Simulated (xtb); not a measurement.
Calculation of the molecule and its ions, with input and output: C6H17NW

- system: C6H17NW (W(NEt)Me4), SMILES CC[N]=[W]([CH3])([CH3])([CH3])[CH3]
- method: GFN1-xTB (xtb 6.7.1 later snapshot)

The geometry was optimised with GFN2-xTB.

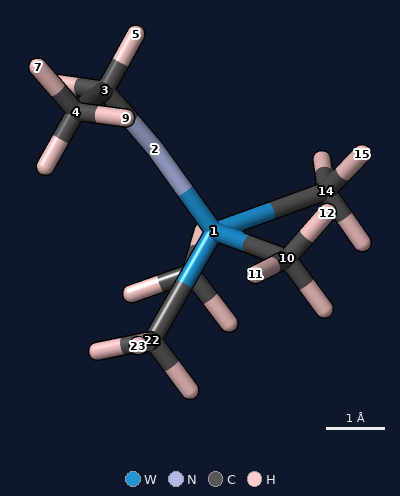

The input geometry (stick view, seen at a tilt; atoms are numbered from 1 in the order of the input). Sticks mark near contacts. Bond lengths as drawn: C–C 1.54 Å, C–H 1.09 to 1.11 Å, C–N 1.42 Å, C–W 2.24 Å and N–W 1.78 Å.

### Key numbers

| quantity | value |
| --- | --- |
| outcome | converged |
| electrons treated | 52 |
| total energy | −27.180704 hartree |
| dispersion energy | −0.011327 hartree |
| basis functions | 72 |
| hardware | 1 thread of Arm Neoverse V1, 24 GiB of memory available, shared host |
| peak memory | 0.073 GiB |

### The input (mol.coord)
```
$coord
     -0.376622416638      0.381214451121     -0.939061603110  w
     -0.543050596434      0.526326520231      2.417942370981  n
     -0.308346611755      0.276599212861      5.079583822994  c
      1.697389799661     -1.726604965548      5.707218560766  c
      0.244001437212      2.095007073544      5.934269154640  h
     -2.129948109588     -0.286501377755      5.920341873101  h
      1.908169851602     -1.944565976762      7.739411137927  h
      1.138087558556     -3.526758071867      4.879972052450  h
      3.499205864970     -1.159233593890      4.888967148803  h
      3.649023352130      0.347274969922     -2.233883046443  c
      4.781403937789     -1.292402593893     -1.635709138954  h
      4.785429054435      2.004923829183     -1.694857566654  h
      3.689860333683      0.309102502205     -4.329003503554  h
     -0.326733646948      4.334086866829     -2.428600426324  c
      1.304232279433      5.505528091485     -1.889159206788  h
     -1.992867376508      5.491052789370     -1.971418984993  h
     -0.273575651062      4.232929827378     -4.521113061383  h
     -4.320121790768      0.324428181076     -2.453015687854  c
     -4.206001230102      0.298803494826     -4.545377144824  h
     -5.489729981083      1.977711772988     -1.981566814283  h
     -5.484835590420     -1.320200465186     -1.941391236873  h
     -0.319628276719     -3.636229906266     -2.258071540838  c
      1.324584629795     -4.763810587569     -1.663431421202  h
     -0.277430692356     -3.664594695397     -4.353380970562  h
     -1.972458334362     -4.784068451625     -1.728683664285  h
$end
```

Command:
```bash
xtb mol.coord -u 0 --vipea --acc 0.001 --gfn 2 | tee xtb.out
```

### The program's output
```
* xtb version 6.7.1
   ID    Z sym.   atoms
    1   74 w      1
    2    7 n      2
    3    6 c      3, 4, 10, 14, 18, 22
    4    1 h      5-9, 11-13, 15-17, 19-21, 23-25

           -------------------------------------------------
          |                Calculation Setup                |
           -------------------------------------------------

          program call               : xtb mol.coord -u 0 --vipea --acc 0.001 --gfn 2
          coordinate file            : mol.coord
          omp threads                :                     1

           -------------------------------------------------
          |                 G F N 1 - x T B                 |
           -------------------------------------------------

      * Hamiltonian:
        H0-scaling (s, p, d)           1.850000    2.250000    2.000000
        zeta-weighting                 0.000000
      * Dispersion:
        s8                             2.400000
        a1                             0.630000
        a2                             5.000000
        s9                             0.000000
      * Repulsion:
        kExp                           1.500000
        rExp                           1.000000
      * Coulomb:
        alpha                          2.000000
        third order                    atomic
        anisotropic                    false
      * Halogen bond correction:
        rad-scale                      1.300000
        damping                        0.440000

          ...................................................
          :                      SETUP                      :
          :.................................................:
          :  # basis functions                  72          :
          :  # atomic orbitals                  71          :
          :  # shells                           51          :
          :  # electrons                        52          :
          :  # halogen bonds                     0          :
          :  max. iterations                   250          :
          :  Hamiltonian                  GFN1-xTB          :
          :  restarted?                      false          :
          :  GBSA solvation                  false          :
          :  PC potential                    false          :
          :  electronic temp.          300.0000000     K    :
          :  accuracy                    0.0010000          :
          :  -> integral cutoff          0.5500000E+02      :
          :  -> integral neglect         0.1000000E-10      :
          :  -> SCF convergence          0.1000000E-08 Eh   :
          :  -> wf. convergence          0.2000000E-07 e    :
          :  Broyden damping             0.4000000          :
          :  net charge                          0          :
          :  unpaired electrons                  0          :
          ...................................................

 iter      E             dE          RMSdq      gap      omega  full diag
   1    -27.3808312 -0.273808E+02  0.831E+00    1.00       0.0  T
   2    -27.4430298 -0.621985E-01  0.522E+00    1.05       1.0  T
   3    -27.1217233  0.321306E+00  0.405E+00    0.21       1.0  T
   4    -27.5079575 -0.386234E+00  0.305E-01    0.89       1.0  T
   5    -27.5083348 -0.377276E-03  0.103E-01    0.89       1.0  T
   6    -27.5083572 -0.223674E-04  0.367E-02    0.89       1.0  T
   7    -27.5083632 -0.603215E-05  0.116E-02    0.89       1.7  T
   8    -27.5083646 -0.142646E-05  0.202E-03    0.89       9.9  T
   9    -27.5083646  0.338952E-08  0.493E-04    0.89      40.5  T
  10    -27.5083646 -0.738559E-08  0.686E-05    0.89     291.7  T
  11    -27.5083646 -0.824372E-10  0.137E-05    0.89    1460.5  T
  12    -27.5083646 -0.357403E-11  0.355E-06    0.89    5636.9  T
  13    -27.5083646 -0.341061E-12  0.103E-06    0.89   19463.3  T
  14    -27.5083646  0.390799E-13  0.178E-07    0.89  100000.0  T
  15    -27.5083646 -0.319744E-13  0.424E-08    0.89  100000.0  T

   *** convergence criteria satisfied after 15 iterations ***

         #    Occupation            Energy/Eh            Energy/eV
      -------------------------------------------------------------
         1        2.0000           -0.7310883             -19.8939
       ...           ...                  ...                  ...
        20        2.0000           -0.4766900             -12.9714
        21        2.0000           -0.4417158             -12.0197
        22        2.0000           -0.4351455             -11.8409
        23        2.0000           -0.4318907             -11.7523
        24        2.0000           -0.4317729             -11.7491
        25        2.0000           -0.3877640             -10.5516
        26        2.0000           -0.3867520             -10.5241 (HOMO)
        27                         -0.3540893              -9.6353 (LUMO)
        28                         -0.2477669              -6.7421
        29                         -0.2435104              -6.6263
        30                         -0.2208470              -6.0096
        31                         -0.1322032              -3.5974
       ...                                ...                  ...
        71                          1.0393111              28.2811
      -------------------------------------------------------------
                  HL-Gap            0.0326627 Eh            0.8888 eV
             Fermi-level           -0.3702800 Eh          -10.0758 eV

 SCC (total)                   0 d,  0 h,  0 min,  0.033 sec
 SCC setup                      ...        0 min,  0.000 sec (  0.545%)
 Dispersion                     ...        0 min,  0.000 sec (  0.224%)
 classical contributions        ...        0 min,  0.000 sec (  0.083%)
 integral evaluation            ...        0 min,  0.007 sec ( 19.835%)
 iterations                     ...        0 min,  0.012 sec ( 36.212%)
 molecular gradient             ...        0 min,  0.014 sec ( 42.428%)
 printout                       ...        0 min,  0.000 sec (  0.626%)

         :::::::::::::::::::::::::::::::::::::::::::::::::::::
         ::                     SUMMARY                     ::
         :::::::::::::::::::::::::::::::::::::::::::::::::::::
         :: total energy             -27.180703636969 Eh    ::
         :: gradient norm              0.029330282952 Eh/a0 ::
         :: HOMO-LUMO gap              0.888796431420 eV    ::
         ::.................................................::
         :: SCC energy               -27.508364616362 Eh    ::
         :: -> electrostatic           0.058737543403 Eh    ::
         :: repulsion energy           0.338987862362 Eh    ::
         :: dispersion energy         -0.011326882969 Eh    ::
         :: halogen bond corr.         0.000000000000 Eh    ::
         :: add. restraining           0.000000000000 Eh    ::
         :: total charge               0.000000000170 e     ::
         :::::::::::::::::::::::::::::::::::::::::::::::::::::

           -------------------------------------------------
          |        vertical delta SCC IP calculation        |
           -------------------------------------------------

 iter      E             dE          RMSdq      gap      omega  full diag
   1    -27.0234442 -0.270234E+02  0.751E-01    0.89       0.0  T
   2    -27.0302070 -0.676279E-02  0.427E-01    0.92       1.0  T
   3    -27.0315281 -0.132117E-02  0.370E-01    0.89       1.0  T
   4    -27.0350527 -0.352459E-02  0.166E-01    0.93       1.0  T
   5    -27.0348666  0.186105E-03  0.973E-02    0.93       1.0  T
   6    -27.0345749  0.291712E-03  0.140E-01    0.93       1.0  T
   7    -27.0350957 -0.520763E-03  0.939E-03    0.93       2.1  T
   8    -27.0350969 -0.125836E-05  0.415E-03    0.93       4.8  T
   9    -27.0350971 -0.205716E-06  0.110E-03    0.93      18.1  T
  10    -27.0350971 -0.873325E-09  0.239E-04    0.93      83.6  T
  11    -27.0350971 -0.147606E-08  0.610E-05    0.93     328.0  T
  12    -27.0350971 -0.838760E-10  0.174E-05    0.93    1152.0  T
  13    -27.0350971 -0.108855E-10  0.600E-06    0.93    3335.3  T
  14    -27.0350971 -0.834888E-12  0.113E-06    0.93   17757.8  T
  15    -27.0350971  0.568434E-13  0.145E-07    0.93  100000.0  T
  16    -27.0350971 -0.145661E-12  0.349E-08    0.93  100000.0  T
     SCC iter.                  ...        0 min,  0.012 sec
     gradient                   ...        0 min,  0.014 sec
------------------------------------------------------------------------
empirical IP shift (eV):    4.8455
delta SCC IP (eV):    8.0328
------------------------------------------------------------------------
           -------------------------------------------------
          |        vertical delta SCC EA calculation        |
           -------------------------------------------------

 iter      E             dE          RMSdq      gap      omega  full diag
   1    -27.7170801 -0.277171E+02  0.202E+00    2.86       0.0  T
   2    -27.7603115 -0.432313E-01  0.803E-01    2.78       1.0  T
   3    -27.7630430 -0.273152E-02  0.497E-01    2.63       1.0  T
   4    -27.7664547 -0.341167E-02  0.333E-01    2.70       1.0  T
   5    -27.7666016 -0.146908E-03  0.125E-01    2.69       1.0  T
   6    -27.7666357 -0.340828E-04  0.834E-03    2.69       2.4  T
   7    -27.7666361 -0.410491E-06  0.385E-03    2.69       5.2  T
   8    -27.7666361 -0.383131E-07  0.897E-04    2.69      22.3  T
   9    -27.7666361 -0.131226E-08  0.256E-04    2.69      78.1  T
  10    -27.7666361 -0.897167E-09  0.340E-05    2.69     588.2  T
  11    -27.7666361 -0.127613E-10  0.663E-06    2.69    3015.0  T
  12    -27.7666361 -0.451195E-12  0.783E-07    2.69   25548.6  T
  13    -27.7666361 -0.746070E-13  0.195E-07    2.69  100000.0  T
  14    -27.7666361  0.124345E-12  0.247E-08    2.69  100000.0  T
     SCC iter.                  ...        0 min,  0.011 sec
     gradient                   ...        0 min,  0.014 sec
------------------------------------------------------------------------
empirical EA shift (eV):    4.8455
delta SCC EA (eV):    2.1824
------------------------------------------------------------------------
           -------------------------------------------------
          |                Property Printout                |
           -------------------------------------------------

    * Orbital Energies and Occupations

         #    Occupation            Energy/Eh            Energy/eV
      -------------------------------------------------------------
         1        2.0000           -0.5590148             -15.2116
       ...           ...                  ...                  ...
        15        2.0000           -0.3264649              -8.8836
        16        2.0000           -0.3262991              -8.8791
        17        2.0000           -0.3260743              -8.8729
        18        2.0000           -0.3259236              -8.8688
        19        2.0000           -0.3181115              -8.6563
        20        2.0000           -0.3109895              -8.4625
        21        2.0000           -0.2585237              -7.0348
        22        2.0000           -0.2564220              -6.9776
        23        2.0000           -0.2503402              -6.8121
        24        2.0000           -0.2498367              -6.7984
        25        2.0000           -0.2132782              -5.8036
        26        2.0000           -0.2122305              -5.7751
        27        1.0000           -0.1620137              -4.4086 (HOMO)
        28                         -0.0630972              -1.7170 (LUMO)
        29                         -0.0577730              -1.5721
        30                         -0.0399078              -1.0859
        31                         -0.0039073              -0.1063
        32                          0.0203514               0.5538
        33                          0.0359879               0.9793
        34                          0.0436512               1.1878
        35                          0.0466219               1.2686
        36                          0.0509645               1.3868
        37                          0.0595708               1.6210
        38                          0.0626021               1.7035
       ...                                ...                  ...
        71                          1.2145261              33.0489
      -------------------------------------------------------------
                  HL-Gap            0.0989164 Eh            2.6917 eV
             Fermi-level           -0.1497711 Eh           -4.0755 eV

  Mulliken/CM5 charges         n(s)   n(p)   n(d)
     1      0.63192  1.12660   0.422  0.822  4.124
     2     -0.51003 -0.92464   1.580  3.930  0.000
     3      0.14047  0.09468   0.981  2.879  0.000
     4     -0.09171 -0.23790   1.009  3.082  0.000
     5     -0.00332  0.05938   1.003  0.000  0.000
     6     -0.00333  0.05937   1.003  0.000  0.000
     7     -0.00620  0.04569   1.006  0.000  0.000
     8      0.02914  0.08360   0.971  0.000  0.000
     9      0.02922  0.08369   0.971  0.000  0.000
    10     -0.32706 -0.51259   1.034  3.293  0.000
    11      0.00444  0.05208   0.996  0.000  0.000
    12      0.00428  0.05190   0.996  0.000  0.000
    13      0.00914  0.05584   0.991  0.000  0.000
    14     -0.31748 -0.50329   1.035  3.283  0.000
    15      0.00493  0.05264   0.995  0.000  0.000
    16      0.00488  0.05262   0.995  0.000  0.000
    17      0.00876  0.05551   0.991  0.000  0.000
    18     -0.31745 -0.50326   1.035  3.283  0.000
    19      0.00876  0.05551   0.991  0.000  0.000
    20      0.00489  0.05263   0.995  0.000  0.000
    21      0.00493  0.05265   0.995  0.000  0.000
    22     -0.32703 -0.51256   1.034  3.293  0.000
    23      0.00444  0.05209   0.996  0.000  0.000
    24      0.00912  0.05582   0.991  0.000  0.000
    25      0.00429  0.05191   0.996  0.000  0.000

Wiberg/Mayer (AO) data.
largest (>0.10) Wiberg bond orders for each atom

 ---------------------------------------------------------------------------
     #   Z sym  total        # sym  WBO       # sym  WBO       # sym  WBO
 ---------------------------------------------------------------------------
     1  74      5.866 --     2      1.947    18      0.832    14      0.832
                            22      0.810    10      0.810
     2   7      3.221 --     1      1.947     3      0.980
     3   6      3.984 --     4      0.992     2      0.980     6      0.968
                             5      0.968
     4   6      3.991 --     3      0.992     7      0.990     8      0.983
                             9      0.983
     5   1      1.011 --     3      0.968
     6   1      1.011 --     3      0.968
     7   1      1.008 --     4      0.990
     8   1      1.010 --     4      0.983
     9   1      1.010 --     4      0.983
    10   6      3.804 --    12      0.956    11      0.956    13      0.946
                             1      0.810
    11   1      1.006 --    10      0.956
    12   1      1.006 --    10      0.956
    13   1      1.002 --    10      0.946
    14   6      3.814 --    15      0.957    16      0.957    17      0.945
                             1      0.832
    15   1      1.006 --    14      0.957
    16   1      1.006 --    14      0.957
    17   1      1.002 --    14      0.945
    18   6      3.814 --    21      0.957    20      0.957    19      0.945
                             1      0.832
    19   1      1.002 --    18      0.945
    20   1      1.006 --    18      0.957
    21   1      1.006 --    18      0.957
    22   6      3.804 --    25      0.956    23      0.956    24      0.946
                             1      0.810
    23   1      1.006 --    22      0.956
    24   1      1.002 --    22      0.946
    25   1      1.006 --    22      0.956
 ---------------------------------------------------------------------------

Topologies differ in total number of bonds
Writing topology from bond orders to xtbtopo.mol

 dipole moment from electron density (au)
     X       Y       Z
   0.4138  -0.4166   0.8352  total (Debye):    2.595

           -------------------------------------------------
          | TOTAL ENERGY              -27.438975145080 Eh   |
          | GRADIENT NORM               0.022203070325 Eh/α |
          | HOMO-LUMO GAP               2.691652707378 eV   |
           -------------------------------------------------

------------------------------------------------------------------------
------------------------------------------------------------------------
 total:
 *  cpu-time:     0 d,  0 h,  0 min,  0.109 sec
 * ratio c/w:     1.000 speedup
 SCF:
 *  cpu-time:     0 d,  0 h,  0 min,  0.098 sec
 * ratio c/w:     1.000 speedup
```

### Standard error
```
normal termination of xtb
```
